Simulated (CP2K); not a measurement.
# U-revPBE-D3(BJ)/TZV2P-MOLOPT-PBE-GTH (core potential) run of NH2 (SMILES [NH2])

What is the vertical doublet–quartet gap of NH2 at U-revPBE-D3(BJ)/TZV2P-MOLOPT-PBE-GTH (core potential)? 

The results are computed with CP2K 2026.2.

1 further run of the same task is left out (set aside as unsound or not needed). Runs told in other sessions of the task aren't counted.

## Step 1: The structure to begin with

NH2 has 3 atoms, charge 0, and is taken as a doublet. SMILES: `[NH2]`. Geometry: relaxed at PBE0-D4/def2-TZVP.

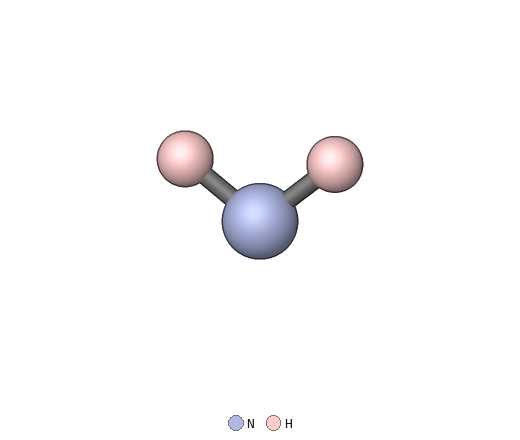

The structure, seen from a chosen angle (nitrogen light blue, hydrogen pink).

## Step 2: The energy at U-revPBE-D3(BJ)/TZV2P-MOLOPT-PBE-GTH (core potential)

File molecule.inp:

```
&GLOBAL
    PROJECT_NAME molecule
    RUN_TYPE ENERGY
    PRINT_LEVEL MEDIUM
&END GLOBAL

&FORCE_EVAL
    METHOD Quickstep
    &DFT
        BASIS_SET_FILE_NAME BASIS_MOLOPT_UZH
        POTENTIAL_FILE_NAME POTENTIAL_UZH
        CHARGE 0
        MULTIPLICITY 2
        SPIN_POLARIZED T
        &QS
            METHOD GPW
            EPS_DEFAULT 1.0E-10
        &END QS
        &MGRID
            CUTOFF 400
            REL_CUTOFF 50
            NGRIDS 4
        &END MGRID
        &POISSON
            PERIODIC NONE
            POISSON_SOLVER MULTIPOLE
        &END POISSON
        &SCF
            SCF_GUESS ATOMIC
            EPS_SCF 1.0E-05
            MAX_SCF 40
            &OT ON
                MINIMIZER DIIS
                PRECONDITIONER FULL_ALL
            &END OT
            &OUTER_SCF
                EPS_SCF 1.0E-05
                MAX_SCF 2
            &END OUTER_SCF
        &END SCF
        &XC
            &XC_FUNCTIONAL
                &PBE
                    PARAMETRIZATION REVPBE
                &END PBE
            &END XC_FUNCTIONAL
            &VDW_POTENTIAL
                POTENTIAL_TYPE PAIR_POTENTIAL
                &PAIR_POTENTIAL
                    TYPE DFTD3(BJ)
                    PARAMETER_FILE_NAME dftd3.dat
                    REFERENCE_FUNCTIONAL revPBE
                    R_CUTOFF 15
                &END PAIR_POTENTIAL
            &END VDW_POTENTIAL
        &END XC
        &PRINT
            &MOMENTS
                PERIODIC F
                REFERENCE COM
                MAX_MOMENT 1
            &END MOMENTS
            &MO_CUBES
                NLUMO 2
                NHOMO -1
                WRITE_CUBE F
            &END MO_CUBES
            &HIRSHFELD OFF
            &END HIRSHFELD
        &END PRINT
    &END DFT
    &SUBSYS
        &CELL
            ABC [angstrom] 7.8 8.4 7.5
            PERIODIC NONE
        &END CELL
        &COORD
            N      0.337090    -0.200010     0.166180
            H      0.130750     0.805920     0.159430
            H     -0.467840    -0.605900    -0.325600
        &END COORD
        &TOPOLOGY
            &CENTER_COORDINATES
            &END CENTER_COORDINATES
        &END TOPOLOGY
        &KIND N
            BASIS_SET TZV2P-MOLOPT-PBE-GTH-q5
            POTENTIAL GTH-PBE-q5
        &END KIND
        &KIND H
            BASIS_SET TZV2P-MOLOPT-PBE-GTH-q1
            POTENTIAL GTH-PBE-q1
        &END KIND
    &END SUBSYS
&END FORCE_EVAL
```

On the command line:

```
$ OMP_NUM_THREADS=1 cp2k.psmp -i molecule.inp -o molecule.out
```

Log:

```text
CP2K| version string:                                       CP2K version 2026.2
[...]
 GLOBAL| Method name                                                        CP2K
[...]
 GLOBAL| Run type                                                         ENERGY
[...]
 DFT| Spin unrestricted (spin-polarized) Kohn-Sham calculation               UKS
 DFT| Multiplicity                                                             2
[...]
 DFT| Charge                                                                   0
[...]
 FUNCTIONAL| PBE:
[...]
 QS| Method:                                                                 GPW
[...]
 QS| Density cutoff [a.u.]:                                                200.0
[...]
 QS| Relative density cutoff [a.u.]:                                        25.0
[...]
                             - Atoms:                                          3
[...]
                             - Spherical basis functions:                     57
[...]
 Number of electrons:                                                          4
[...]
     1 OT DIIS     0.15E+00    1.4     0.06288634       -10.8220789610 -1.08E+01
[...]
    11 OT DIIS     0.15E+00    1.4     0.00000944       -11.0877105202 -1.84E-08
  *** SCF run converged in    11 steps ***
[...]
  Overlap energy of the core charge distribution:               0.00000012152854
  Self energy of the core charge distribution:                -27.66011754397769
  Core Hamiltonian energy:                                      8.20846429542905
  Hartree energy:                                              11.58632089237019
  Exchange-correlation energy:                                 -3.22102151589935
  Dispersion energy:                                           -0.00135676966002
  Total energy:                                               -11.08771052020927
[...]
                     Mulliken Population Analysis
 #  Atom  Element  Kind  Atomic population (alpha,beta) Net charge  Spin moment
       1     N        1         3.029145     2.052021    -0.081166     0.977123
       2     H        2         0.485574     0.474110     0.040316     0.011464
       3     H        2         0.485281     0.473868     0.040850     0.011413
 # Total charge and spin        4.000000     3.000000    -0.000000     1.000000
[...]
  Dipole moment [Debye]
    X= -0.1376591E+01 Y=  0.8168759E+00 Z= -0.6796327E+00  Total=      1.7390200
[...]
 WARNING : did not converge in ot_eigensolver
 number of iterations          299  exceeded maximum
 current gradient / target gradient   1.5193771178743209E-003  /    1.0000000000000001E-005
[...]
 WARNING : did not converge in ot_eigensolver
 number of iterations          299  exceeded maximum
 current gradient / target gradient   1.3634412253990180E-003  /    1.0000000000000001E-005
[...]
 HOMO - LUMO gap [eV] :    3.124686
 ENERGY| Total FORCE_EVAL ( QS ) energy [hartree]            -11.087710520209274
[...]
```

Wall time 23 s (1 thread of Intel Xeon at 2.60GHz (Ice Lake), shared host); peak memory 0.65 GiB.

## Step 3: The quartet at the same level

File run.inp:

```
&GLOBAL
    PROJECT_NAME run
    RUN_TYPE ENERGY
    PRINT_LEVEL MEDIUM
&END GLOBAL
&FORCE_EVAL
    METHOD Quickstep
    &DFT
        BASIS_SET_FILE_NAME BASIS_MOLOPT_UZH
        POTENTIAL_FILE_NAME POTENTIAL_UZH
        MULTIPLICITY 4
        UKS T
        &QS
            METHOD GPW
            EPS_DEFAULT 1.0E-10
        &END QS
        &MGRID
            CUTOFF 400
            REL_CUTOFF 50
            NGRIDS 4
        &END MGRID
        ! no periodic images
        &POISSON
            PERIODIC NONE
            POISSON_SOLVER MULTIPOLE
        &END POISSON
        ! self-consistent field
        &SCF
            SCF_GUESS ATOMIC
            EPS_SCF 1.0E-05
            MAX_SCF 40
            &OT
                MINIMIZER DIIS
                PRECONDITIONER FULL_ALL
            &END OT
            &OUTER_SCF
                EPS_SCF 1.0E-05
                MAX_SCF 2
            &END OUTER_SCF
        &END SCF
        &XC
            &XC_FUNCTIONAL
                &PBE
                    PARAMETRIZATION REVPBE
                &END PBE
            &END XC_FUNCTIONAL
            &VDW_POTENTIAL
                POTENTIAL_TYPE PAIR_POTENTIAL
                &PAIR_POTENTIAL
                    TYPE DFTD3(BJ)
                    PARAMETER_FILE_NAME dftd3.dat
                    REFERENCE_FUNCTIONAL revPBE
                    R_CUTOFF 15
                &END PAIR_POTENTIAL
            &END VDW_POTENTIAL
        &END XC
        &PRINT
            &MOMENTS
                PERIODIC F
                REFERENCE COM
                MAX_MOMENT 1
            &END MOMENTS
            &MO_CUBES
                NLUMO 2
                NHOMO -1
                WRITE_CUBE F
            &END MO_CUBES
            &HIRSHFELD OFF
            &END HIRSHFELD
        &END PRINT
    &END DFT
    ! atoms, cell and kinds
    &SUBSYS
        &CELL
            ABC 7.8 8.4 7.5
            PERIODIC NONE
        &END CELL
        &COORD
            N      0.337090    -0.200010     0.166180
            H      0.130750     0.805920     0.159430
            H     -0.467840    -0.605900    -0.325600
        &END COORD
        &TOPOLOGY
            &CENTER_COORDINATES
            &END CENTER_COORDINATES
        &END TOPOLOGY
        &KIND N
            BASIS_SET TZV2P-MOLOPT-PBE-GTH-q5
            POTENTIAL GTH-PBE-q5
        &END KIND
        &KIND H
            BASIS_SET TZV2P-MOLOPT-PBE-GTH-q1
            POTENTIAL GTH-PBE-q1
        &END KIND
    &END SUBSYS
&END FORCE_EVAL
```

On the command line:

```
$ OMP_NUM_THREADS=1 cp2k.psmp run.inp > run.out
```

Log:

```text
CP2K| version string:                                       CP2K version 2026.2
[...]
 GLOBAL| Method name                                                        CP2K
[...]
 GLOBAL| Run type                                                         ENERGY
[...]
 DFT| Spin unrestricted (spin-polarized) Kohn-Sham calculation               UKS
 DFT| Multiplicity                                                             4
[...]
 DFT| Charge                                                                   0
[...]
 FUNCTIONAL| PBE:
[...]
 QS| Method:                                                                 GPW
[...]
 QS| Density cutoff [a.u.]:                                                200.0
[...]
 QS| Relative density cutoff [a.u.]:                                        25.0
[...]
                             - Atoms:                                          3
[...]
                             - Spherical basis functions:                     57
[...]
 Number of electrons:                                                          5
[...]
     1 OT DIIS     0.15E+00    1.7     0.06375090       -10.4171070901 -1.04E+01
[...]
    24 OT DIIS     0.15E+00    1.8     0.00000794       -10.7963411534 -8.75E-08
  *** SCF run converged in    24 steps ***
[...]
  Overlap energy of the core charge distribution:               0.00000012152854
  Self energy of the core charge distribution:                -27.66011754397769
  Core Hamiltonian energy:                                      8.29474495536156
  Hartree energy:                                              11.72523448187157
  Exchange-correlation energy:                                 -3.15484639852826
  Dispersion energy:                                           -0.00135676966002
  Total energy:                                               -10.79634115340430
[...]
                     Mulliken Population Analysis
 #  Atom  Element  Kind  Atomic population (alpha,beta) Net charge  Spin moment
       1     N        1         2.310074     1.257293     1.432633     1.052782
       2     H        2         1.344563     0.371436    -0.715999     0.973127
       3     H        2         1.345363     0.371271    -0.716634     0.974092
 # Total charge and spin        5.000000     2.000000    -0.000000     3.000000
[...]
  Dipole moment [Debye]
    X=  0.1259126E+01 Y= -0.7464734E+00 Z=  0.6217998E+00  Total=      1.5903632
[...]
 WARNING : did not converge in ot_eigensolver
 number of iterations          299  exceeded maximum
 current gradient / target gradient   2.7695995761284445E-004  /    1.0000000000000001E-005
[...]
 HOMO - LUMO gap [eV] :    4.913277
 ENERGY| Total FORCE_EVAL ( QS ) energy [hartree]            -10.796341153404299
[...]
```

Wall time 52 s (1 thread of Intel Xeon at 2.60GHz (Ice Lake), shared host); peak memory 0.65 GiB.

## Step 4: Summary of results

Level: U-revPBE-D3(BJ)/TZV2P-MOLOPT-PBE-GTH (core potential).

| quantity | value |
| --- | --- |
| doublet: total energy | -11.08771 Eh |
| doublet: dipole moment | 1.74 D |
| doublet: HOMO energy (highest over α and β) | -7.08 eV |
| doublet: LUMO energy (lowest over α and β) | -3.95 eV |
| doublet: dispersion energy | -3.56 kJ/mol |
| doublet: ⟨S²⟩ | 0.753 |
| quartet: total energy | -10.79634 Eh |
| quartet: dipole moment | 1.59 D |
| quartet: HOMO energy (highest over α and β) | -0.85 eV |
| quartet: dispersion energy | -3.56 kJ/mol |
| quartet: ⟨S²⟩ | 3.753 |
| vertical energy of the quartet above the doublet | 7.929 eV |

In words: At this shape the quartet lies 7.93 eV (765 kJ/mol) above the doublet.
